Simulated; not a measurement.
## Run report: GeH4F, molecular dynamics (part 1 of 3)

GeH4F, multiplicity 2, computed with UHF/def2-SVP.

It belongs to a series of runs on one base structure; here: dynamics from the highest image of the converged band. Figures and captions count atoms from 1; the log counts them from 0 in places.

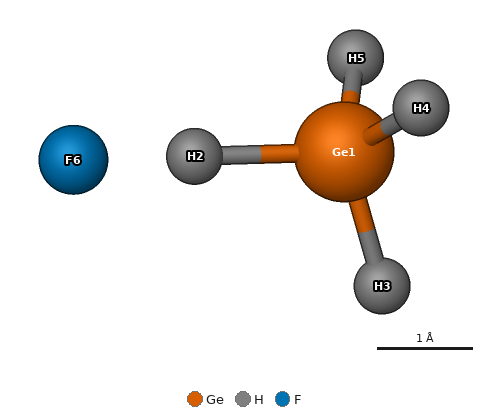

**Figure 1.** The starting structure (ball-and-stick view, seen at a tilt; atoms are numbered from 1 in the order of the input). Sticks mark near contacts. Bond lengths as drawn: Ge–H 1.53 to 1.64 Å.

Input file
```yaml
crystal:
  periodic: [false, false, false]
  atoms:
    - { symbol: Ge, position_ang: [0.00051, 0.0, 0.010203] }
    - { symbol: H, position_ang: [0.000699, 0.0, 1.645972] }
    - { symbol: H, position_ang: [1.458076, 0.0, -0.452443] }
    - { symbol: H, position_ang: [-0.728385, 1.262351, -0.452088] }
    - { symbol: H, position_ang: [-0.728385, -1.262351, -0.452088] }
    - { symbol: F, position_ang: [-0.000916, 0.0, 2.971847] }
magnetization:
  spin_polarized: true
  initial_magnetization: 1
basis:
  gaussian: { orbitals: def2-SVP }
hamiltonian:
  xc: hf
md:
  timestep: 0.5
  n_steps: 200
  ensemble: nve
  temperature: 100.0
  initial_velocities: maxwell_boltzmann
  seed: 5574
```

Launch command:
```bash
dft run input.yaml --threads 1 --pin off --max-ram 2048MiB --backend cpu --events-out ev --progress --plain --runs-dir out
```

Log
```
Engine: dft, aarch64-unknown-linux-gnu
Functional definition: HF
  exchange = exact_x
  correlation = 0
712 factors; integrals over basis functions are off by at most 3.3e-4 eV
mean field evaluation 1: about -59227.2709 eV, gradient 2.2e1 eV
mean field evaluation 2: about -59227.2898 eV, gradient 2.2e1 eV
mean field evaluation 4: about -59229.9265 eV, gradient 3.4e0 eV
mean field evaluation 8: about -59230.3658 eV, gradient 5.2e-1 eV
mean field evaluation 16: about -59230.3734 eV, gradient 3.7e-5 eV
mean field evaluation 32: about -59228.0607 eV, gradient 1.2e1 eV
mean field -59230.37338510 eV, -2176.6760741136 hartree, gradient 3.7e-5 eV, S^2 0.788678; 0 other end points of the search recorded, 0 dependent functions left out
the calculation of the forces begins
reference -59230.37338510 eV, -2176.6760741136 hartree; 23, 22 occupied and 43, 44 virtual orbitals, 712 factors
md step     0: t =     0.00 fs  T =   100.0 K  F+E_penalty+E_count = -59230.37338510 eV  E_kin = 0.051704 eV  conserved = -59230.32168111 eV  (84 SCF iters)
these checks for a lower state are left out or cut short: starts, cluster_reference, orbital_swaps, neighbouring_geometries, increment
712 factors; integrals over basis functions are off by at most 3.3e-4 eV
mean field -59230.37213954 eV, -2176.6760283399 hartree, gradient 1.3e-5 eV, S^2 0.788504; 0 other end points of the search recorded, 0 dependent functions left out
the calculation of the forces begins
reference -59230.37213954 eV, -2176.6760283399 hartree; 23, 22 occupied and 43, 44 virtual orbitals, 712 factors
md step     1: t =     0.50 fs  T =    97.6 K  F+E_penalty+E_count = -59230.37213954 eV  E_kin = 0.050468 eV  conserved = -59230.32167119 eV  (56 SCF iters)
[... from here on the SCF iterations and repeated set-up lines of each step are left out, up to the last step ...]
md step     2: t =     1.00 fs  T =    91.0 K  F+E_penalty+E_count = -59230.36868228 eV  E_kin = 0.047047 eV  conserved = -59230.32163479 eV  (56 SCF iters)
md step     3: t =     1.50 fs  T =    81.3 K  F+E_penalty+E_count = -59230.36360416 eV  E_kin = 0.042027 eV  conserved = -59230.32157707 eV  (54 SCF iters)
md step     4: t =     2.00 fs  T =    70.2 K  F+E_penalty+E_count = -59230.35782619 eV  E_kin = 0.036317 eV  conserved = -59230.32150869 eV  (54 SCF iters)
md step     5: t =     2.50 fs  T =    59.9 K  F+E_penalty+E_count = -59230.35243176 eV  E_kin = 0.030988 eV  conserved = -59230.32144331 eV  (54 SCF iters)
md step     6: t =     3.00 fs  T =    52.3 K  F+E_penalty+E_count = -59230.34844943 eV  E_kin = 0.027054 eV  conserved = -59230.32139542 eV  (55 SCF iters)
md step     7: t =     3.50 fs  T =    48.9 K  F+E_penalty+E_count = -59230.34663302 eV  E_kin = 0.025258 eV  conserved = -59230.32137519 eV  (55 SCF iters)
md step     8: t =     4.00 fs  T =    50.1 K  F+E_penalty+E_count = -59230.34730238 eV  E_kin = 0.025916 eV  conserved = -59230.32138618 eV  (57 SCF iters)
md step     9: t =     4.50 fs  T =    55.8 K  F+E_penalty+E_count = -59230.35028855 eV  E_kin = 0.028865 eV  conserved = -59230.32142404 eV  (56 SCF iters)
md step    10: t =     5.00 fs  T =    64.8 K  F+E_penalty+E_count = -59230.35500081 eV  E_kin = 0.033523 eV  conserved = -59230.32147787 eV  (56 SCF iters)
md step    11: t =     5.50 fs  T =    75.5 K  F+E_penalty+E_count = -59230.36059496 eV  E_kin = 0.039061 eV  conserved = -59230.32153347 eV  (58 SCF iters)
md step    12: t =     6.00 fs  T =    86.3 K  F+E_penalty+E_count = -59230.36619385 eV  E_kin = 0.044616 eV  conserved = -59230.32157751 eV  (54 SCF iters)
md step    13: t =     6.50 fs  T =    95.7 K  F+E_penalty+E_count = -59230.37109924 eV  E_kin = 0.049499 eV  conserved = -59230.32160033 eV  (57 SCF iters)
md step    14: t =     7.00 fs  T =   103.2 K  F+E_penalty+E_count = -59230.37494440 eV  E_kin = 0.053347 eV  conserved = -59230.32159766 eV  (58 SCF iters)
md step    15: t =     7.50 fs  T =   108.7 K  F+E_penalty+E_count = -59230.37775968 eV  E_kin = 0.056186 eV  conserved = -59230.32157394 eV  (57 SCF iters)
md step    16: t =     8.00 fs  T =   112.9 K  F+E_penalty+E_count = -59230.37993158 eV  E_kin = 0.058395 eV  conserved = -59230.32153666 eV  (57 SCF iters)
md step    17: t =     8.50 fs  T =   117.2 K  F+E_penalty+E_count = -59230.38208259 eV  E_kin = 0.060584 eV  conserved = -59230.32149835 eV  (50 SCF iters)
md step    18: t =     9.00 fs  T =   122.6 K  F+E_penalty+E_count = -59230.38488371 eV  E_kin = 0.063411 eV  conserved = -59230.32147265 eV  (50 SCF iters)
md step    19: t =     9.50 fs  T =   130.3 K  F+E_penalty+E_count = -59230.38884397 eV  E_kin = 0.067372 eV  conserved = -59230.32147178 eV  (56 SCF iters)
md step    20: t =    10.00 fs  T =   140.5 K  F+E_penalty+E_count = -59230.39412343 eV  E_kin = 0.072621 eV  conserved = -59230.32150268 eV  (52 SCF iters)
md step    21: t =    10.50 fs  T =   152.5 K  F+E_penalty+E_count = -59230.40042770 eV  E_kin = 0.078865 eV  conserved = -59230.32156288 eV  (52 SCF iters)
md step    22: t =    11.00 fs  T =   165.2 K  F+E_penalty+E_count = -59230.40704031 eV  E_kin = 0.085401 eV  conserved = -59230.32163890 eV  (51 SCF iters)
md step    23: t =    11.50 fs  T =   176.6 K  F+E_penalty+E_count = -59230.41302033 eV  E_kin = 0.091313 eV  conserved = -59230.32170766 eV  (52 SCF iters)
md step    24: t =    12.00 fs  T =   185.3 K  F+E_penalty+E_count = -59230.41754156 eV  E_kin = 0.095799 eV  conserved = -59230.32174283 eV  (53 SCF iters)
md step    25: t =    12.50 fs  T =   190.6 K  F+E_penalty+E_count = -59230.42027809 eV  E_kin = 0.098553 eV  conserved = -59230.32172544 eV  (55 SCF iters)
md step    26: t =    13.00 fs  T =   193.5 K  F+E_penalty+E_count = -59230.42168040 eV  E_kin = 0.100027 eV  conserved = -59230.32165317 eV  (52 SCF iters)
md step    27: t =    13.50 fs  T =   196.2 K  F+E_penalty+E_count = -59230.42298967 eV  E_kin = 0.101442 eV  conserved = -59230.32154779 eV  (53 SCF iters)
md step    28: t =    14.00 fs  T =   202.0 K  F+E_penalty+E_count = -59230.42590604 eV  E_kin = 0.104457 eV  conserved = -59230.32144879 eV  (52 SCF iters)
md step    29: t =    14.50 fs  T =   213.9 K  F+E_penalty+E_count = -59230.43199246 eV  E_kin = 0.110594 eV  conserved = -59230.32139830 eV  (50 SCF iters)
md step    30: t =    15.00 fs  T =   233.3 K  F+E_penalty+E_count = -59230.44204657 eV  E_kin = 0.120625 eV  conserved = -59230.32142133 eV  (176 SCF iters)
md step    31: t =    15.50 fs  T =   259.6 K  F+E_penalty+E_count = -59230.45573209 eV  E_kin = 0.134219 eV  conserved = -59230.32151261 eV  (49 SCF iters)
md step    32: t =    16.00 fs  T =   290.1 K  F+E_penalty+E_count = -59230.47165687 eV  E_kin = 0.150017 eV  conserved = -59230.32163977 eV  (50 SCF iters)
md step    33: t =    16.50 fs  T =   321.3 K  F+E_penalty+E_count = -59230.48785854 eV  E_kin = 0.166099 eV  conserved = -59230.32175936 eV  (52 SCF iters)
md step    34: t =    17.00 fs  T =   349.3 K  F+E_penalty+E_count = -59230.50246132 eV  E_kin = 0.180625 eV  conserved = -59230.32183597 eV  (53 SCF iters)
md step    35: t =    17.50 fs  T =   372.0 K  F+E_penalty+E_count = -59230.51421466 eV  E_kin = 0.192358 eV  conserved = -59230.32185643 eV  (53 SCF iters)
md step    36: t =    18.00 fs  T =   388.5 K  F+E_penalty+E_count = -59230.52271920 eV  E_kin = 0.200892 eV  conserved = -59230.32182764 eV  (52 SCF iters)
md step    37: t =    18.50 fs  T =   399.5 K  F+E_penalty+E_count = -59230.52833572 eV  E_kin = 0.206566 eV  conserved = -59230.32176979 eV  (54 SCF iters)
md step    38: t =    19.00 fs  T =   406.5 K  F+E_penalty+E_count = -59230.53189361 eV  E_kin = 0.210189 eV  conserved = -59230.32170436 eV  (56 SCF iters)
md step    39: t =    19.50 fs  T =   411.4 K  F+E_penalty+E_count = -59230.53436941 eV  E_kin = 0.212723 eV  conserved = -59230.32164628 eV  (52 SCF iters)
md step    40: t =    20.00 fs  T =   415.9 K  F+E_penalty+E_count = -59230.53665748 eV  E_kin = 0.215057 eV  conserved = -59230.32160081 eV  (51 SCF iters)
md step    41: t =    20.50 fs  T =   421.5 K  F+E_penalty+E_count = -59230.53947737 eV  E_kin = 0.217911 eV  conserved = -59230.32156653 eV  (50 SCF iters)
md step    42: t =    21.00 fs  T =   429.1 K  F+E_penalty+E_count = -59230.54338476 eV  E_kin = 0.221845 eV  conserved = -59230.32153930 eV  (52 SCF iters)
md step    43: t =    21.50 fs  T =   439.6 K  F+E_penalty+E_count = -59230.54882112 eV  E_kin = 0.227304 eV  conserved = -59230.32151740 eV  (52 SCF iters)
md step    44: t =    22.00 fs  T =   453.8 K  F+E_penalty+E_count = -59230.55613533 eV  E_kin = 0.234632 eV  conserved = -59230.32150360 eV  (52 SCF iters)
md step    45: t =    22.50 fs  T =   472.0 K  F+E_penalty+E_count = -59230.56554419 eV  E_kin = 0.244040 eV  conserved = -59230.32150411 eV  (36 SCF iters)
md step    46: t =    23.00 fs  T =   494.2 K  F+E_penalty+E_count = -59230.57704003 eV  E_kin = 0.255514 eV  conserved = -59230.32152622 eV  (37 SCF iters)
md step    47: t =    23.50 fs  T =   519.7 K  F+E_penalty+E_count = -59230.59028464 eV  E_kin = 0.268710 eV  conserved = -59230.32157424 eV  (41 SCF iters)
md step    48: t =    24.00 fs  T =   547.2 K  F+E_penalty+E_count = -59230.60454827 eV  E_kin = 0.282902 eV  conserved = -59230.32164607 eV  (38 SCF iters)
md step    49: t =    24.50 fs  T =   574.5 K  F+E_penalty+E_count = -59230.61874591 eV  E_kin = 0.297015 eV  conserved = -59230.32173132 eV  (64 SCF iters)
md step    50: t =    25.00 fs  T =   599.2 K  F+E_penalty+E_count = -59230.63159837 eV  E_kin = 0.309787 eV  conserved = -59230.32181180 eV  (66 SCF iters)
md step    51: t =    25.50 fs  T =   619.0 K  F+E_penalty+E_count = -59230.64190880 eV  E_kin = 0.320043 eV  conserved = -59230.32186560 eV  (66 SCF iters)
md step    52: t =    26.00 fs  T =   632.5 K  F+E_penalty+E_count = -59230.64889950 eV  E_kin = 0.327027 eV  conserved = -59230.32187210 eV  (67 SCF iters)
md step    53: t =    26.50 fs  T =   639.6 K  F+E_penalty+E_count = -59230.65251991 eV  E_kin = 0.330700 eV  conserved = -59230.32182000 eV  (66 SCF iters)
md step    54: t =    27.00 fs  T =   641.9 K  F+E_penalty+E_count = -59230.65361024 eV  E_kin = 0.331896 eV  conserved = -59230.32171449 eV  (67 SCF iters)
md step    55: t =    27.50 fs  T =   642.6 K  F+E_penalty+E_count = -59230.65381768 eV  E_kin = 0.332238 eV  conserved = -59230.32157955 eV  (54 SCF iters)
md step    56: t =    28.00 fs  T =   645.5 K  F+E_penalty+E_count = -59230.65522603 eV  E_kin = 0.333773 eV  conserved = -59230.32145280 eV  (54 SCF iters)
md step    57: t =    28.50 fs  T =   654.5 K  F+E_penalty+E_count = -59230.65977313 eV  E_kin = 0.338398 eV  conserved = -59230.32137502 eV  (55 SCF iters)
md step    58: t =    29.00 fs  T =   671.6 K  F+E_penalty+E_count = -59230.66863884 eV  E_kin = 0.347267 eV  conserved = -59230.32137216 eV  (55 SCF iters)
md step    59: t =    29.50 fs  T =   697.1 K  F+E_penalty+E_count = -59230.68185133 eV  E_kin = 0.360407 eV  conserved = -59230.32144425 eV  (55 SCF iters)
md step    60: t =    30.00 fs  T =   728.6 K  F+E_penalty+E_count = -59230.69828385 eV  E_kin = 0.376719 eV  conserved = -59230.32156489 eV  (46 SCF iters)
md step    61: t =    30.50 fs  T =   762.7 K  F+E_penalty+E_count = -59230.71604911 eV  E_kin = 0.394357 eV  conserved = -59230.32169249 eV  (47 SCF iters)
md step    62: t =    31.00 fs  T =   795.6 K  F+E_penalty+E_count = -59230.73312208 eV  E_kin = 0.411333 eV  conserved = -59230.32178875 eV  (46 SCF iters)
md step    63: t =    31.50 fs  T =   824.1 K  F+E_penalty+E_count = -59230.74793182 eV  E_kin = 0.426101 eV  conserved = -59230.32183090 eV  (55 SCF iters)
md step    64: t =    32.00 fs  T =   846.9 K  F+E_penalty+E_count = -59230.75971962 eV  E_kin = 0.437902 eV  conserved = -59230.32181732 eV  (54 SCF iters)
md step    65: t =    32.50 fs  T =   864.2 K  F+E_penalty+E_count = -59230.76858223 eV  E_kin = 0.446819 eV  conserved = -59230.32176348 eV  (55 SCF iters)
md step    66: t =    33.00 fs  T =   877.2 K  F+E_penalty+E_count = -59230.77525768 eV  E_kin = 0.453565 eV  conserved = -59230.32169222 eV  (55 SCF iters)
md step    67: t =    33.50 fs  T =   888.1 K  F+E_penalty+E_count = -59230.78078846 eV  E_kin = 0.459164 eV  conserved = -59230.32162494 eV  (55 SCF iters)
md step    68: t =    34.00 fs  T =   898.6 K  F+E_penalty+E_count = -59230.78619806 eV  E_kin = 0.464623 eV  conserved = -59230.32157527 eV  (47 SCF iters)
md step    69: t =    34.50 fs  T =   910.4 K  F+E_penalty+E_count = -59230.79227314 eV  E_kin = 0.470725 eV  conserved = -59230.32154829 eV  (55 SCF iters)
md step    70: t =    35.00 fs  T =   924.4 K  F+E_penalty+E_count = -59230.79947517 eV  E_kin = 0.477933 eV  conserved = -59230.32154203 eV  (56 SCF iters)
md step    71: t =    35.50 fs  T =   940.8 K  F+E_penalty+E_count = -59230.80795705 eV  E_kin = 0.486406 eV  conserved = -59230.32155109 eV  (56 SCF iters)
md step    72: t =    36.00 fs  T =   959.4 K  F+E_penalty+E_count = -59230.81763303 eV  E_kin = 0.496063 eV  conserved = -59230.32157044 eV  (57 SCF iters)
md step    73: t =    36.50 fs  T =   979.9 K  F+E_penalty+E_count = -59230.82825174 eV  E_kin = 0.506655 eV  conserved = -59230.32159672 eV  (57 SCF iters)
md step    74: t =    37.00 fs  T =  1001.5 K  F+E_penalty+E_count = -59230.83944382 eV  E_kin = 0.517815 eV  conserved = -59230.32162898 eV  (51 SCF iters)
md step    75: t =    37.50 fs  T =  1023.3 K  F+E_penalty+E_count = -59230.85073779 eV  E_kin = 0.529070 eV  conserved = -59230.32166772 eV  (51 SCF iters)
md step    76: t =    38.00 fs  T =  1044.1 K  F+E_penalty+E_count = -59230.86155812 eV  E_kin = 0.539845 eV  conserved = -59230.32171310 eV  (51 SCF iters)
md step    77: t =    38.50 fs  T =  1062.7 K  F+E_penalty+E_count = -59230.87123114 eV  E_kin = 0.549469 eV  conserved = -59230.32176263 eV  (51 SCF iters)
md step    78: t =    39.00 fs  T =  1077.7 K  F+E_penalty+E_count = -59230.87902685 eV  E_kin = 0.557216 eV  conserved = -59230.32181050 eV  (52 SCF iters)
md step    79: t =    39.50 fs  T =  1087.7 K  F+E_penalty+E_count = -59230.88425444 eV  E_kin = 0.562407 eV  conserved = -59230.32184745 eV  (52 SCF iters)
md step    80: t =    40.00 fs  T =  1091.9 K  F+E_penalty+E_count = -59230.88641298 eV  E_kin = 0.564552 eV  conserved = -59230.32186098 eV  (52 SCF iters)
md step    81: t =    40.50 fs  T =  1089.9 K  F+E_penalty+E_count = -59230.88537798 eV  E_kin = 0.563538 eV  conserved = -59230.32183976 eV  (52 SCF iters)
md step    82: t =    41.00 fs  T =  1082.7 K  F+E_penalty+E_count = -59230.88156760 eV  E_kin = 0.559790 eV  conserved = -59230.32177805 eV  (52 SCF iters)
md step    83: t =    41.50 fs  T =  1072.1 K  F+E_penalty+E_count = -59230.87601528 eV  E_kin = 0.554334 eV  conserved = -59230.32168119 eV  (52 SCF iters)
md step    84: t =    42.00 fs  T =  1061.2 K  F+E_penalty+E_count = -59230.87027173 eV  E_kin = 0.548703 eV  conserved = -59230.32156824 eV  (53 SCF iters)
md step    85: t =    42.50 fs  T =  1053.4 K  F+E_penalty+E_count = -59230.86610136 eV  E_kin = 0.544632 eV  conserved = -59230.32146908 eV  (53 SCF iters)
md step    86: t =    43.00 fs  T =  1051.4 K  F+E_penalty+E_count = -59230.86502049 eV  E_kin = 0.543605 eV  conserved = -59230.32141590 eV  (53 SCF iters)
md step    87: t =    43.50 fs  T =  1056.8 K  F+E_penalty+E_count = -59230.86781396 eV  E_kin = 0.546385 eV  conserved = -59230.32142911 eV  (53 SCF iters)
md step    88: t =    44.00 fs  T =  1069.0 K  F+E_penalty+E_count = -59230.87422423 eV  E_kin = 0.552715 eV  conserved = -59230.32150903 eV  (86 SCF iters)
md step    89: t =    44.50 fs  T =  1085.6 K  F+E_penalty+E_count = -59230.88295505 eV  E_kin = 0.561322 eV  conserved = -59230.32163328 eV  (86 SCF iters)
md step    90: t =    45.00 fs  T =  1102.9 K  F+E_penalty+E_count = -59230.89201700 eV  E_kin = 0.570252 eV  conserved = -59230.32176536 eV  (86 SCF iters)
md step    91: t =    45.50 fs  T =  1116.8 K  F+E_penalty+E_count = -59230.89929017 eV  E_kin = 0.577422 eV  conserved = -59230.32186771 eV  (85 SCF iters)
md step    92: t =    46.00 fs  T =  1124.1 K  F+E_penalty+E_count = -59230.90310050 eV  E_kin = 0.581185 eV  conserved = -59230.32191511 eV  (85 SCF iters)
md step    93: t =    46.50 fs  T =  1123.2 K  F+E_penalty+E_count = -59230.90261593 eV  E_kin = 0.580715 eV  conserved = -59230.32190078 eV  (307 SCF iters)
md step    94: t =    47.00 fs  T =  1114.3 K  F+E_penalty+E_count = -59230.89796542 eV  E_kin = 0.576130 eV  conserved = -59230.32183505 eV  (86 SCF iters)
md step    95: t =    47.50 fs  T =  1099.2 K  F+E_penalty+E_count = -59230.89009494 eV  E_kin = 0.568356 eV  conserved = -59230.32173884 eV  (89 SCF iters)
md step    96: t =    48.00 fs  T =  1080.8 K  F+E_penalty+E_count = -59230.88045458 eV  E_kin = 0.558819 eV  conserved = -59230.32163603 eV  (89 SCF iters)
md step    97: t =    48.50 fs  T =  1062.0 K  F+E_penalty+E_count = -59230.87063612 eV  E_kin = 0.549090 eV  conserved = -59230.32154574 eV  (89 SCF iters)
md step    98: t =    49.00 fs  T =  1045.5 K  F+E_penalty+E_count = -59230.86206777 eV  E_kin = 0.540588 eV  conserved = -59230.32147999 eV  (97 SCF iters)
md step    99: t =    49.50 fs  T =  1033.5 K  F+E_penalty+E_count = -59230.85582088 eV  E_kin = 0.534378 eV  conserved = -59230.32144330 eV  (97 SCF iters)
md step   100: t =    50.00 fs  T =  1027.2 K  F+E_penalty+E_count = -59230.85253727 eV  E_kin = 0.531106 eV  conserved = -59230.32143111 eV  (98 SCF iters)
md step   101: t =    50.50 fs  T =  1027.0 K  F+E_penalty+E_count = -59230.85246233 eV  E_kin = 0.531024 eV  conserved = -59230.32143850 eV  (102 SCF iters)
md step   102: t =    51.00 fs  T =  1032.9 K  F+E_penalty+E_count = -59230.85552126 eV  E_kin = 0.534062 eV  conserved = -59230.32145944 eV  (59 SCF iters)
md step   103: t =    51.50 fs  T =  1044.3 K  F+E_penalty+E_count = -59230.86140913 eV  E_kin = 0.539920 eV  conserved = -59230.32148929 eV  (102 SCF iters)
md step   104: t =    52.00 fs  T =  1060.1 K  F+E_penalty+E_count = -59230.86966091 eV  E_kin = 0.548135 eV  conserved = -59230.32152554 eV  (60 SCF iters)
md step   105: t =    52.50 fs  T =  1079.5 K  F+E_penalty+E_count = -59230.87969193 eV  E_kin = 0.558125 eV  conserved = -59230.32156728 eV  (106 SCF iters)
md step   106: t =    53.00 fs  T =  1100.9 K  F+E_penalty+E_count = -59230.89081566 eV  E_kin = 0.569203 eV  conserved = -59230.32161278 eV  (64 SCF iters)
md step   107: t =    53.50 fs  T =  1122.9 K  F+E_penalty+E_count = -59230.90228849 eV  E_kin = 0.580604 eV  conserved = -59230.32168478 eV  (118 SCF iters)
md step   108: t =    54.00 fs  T =  1144.1 K  F+E_penalty+E_count = -59230.91325518 eV  E_kin = 0.591530 eV  conserved = -59230.32172486 eV  (150 SCF iters)
```

Timing: the run behind this (6 atoms in its input) needed 6.6 min of wall time on one thread of Arm Neoverse V2, with a peak memory of 0.19 GiB. The host was shared with other jobs. The program was a development build.
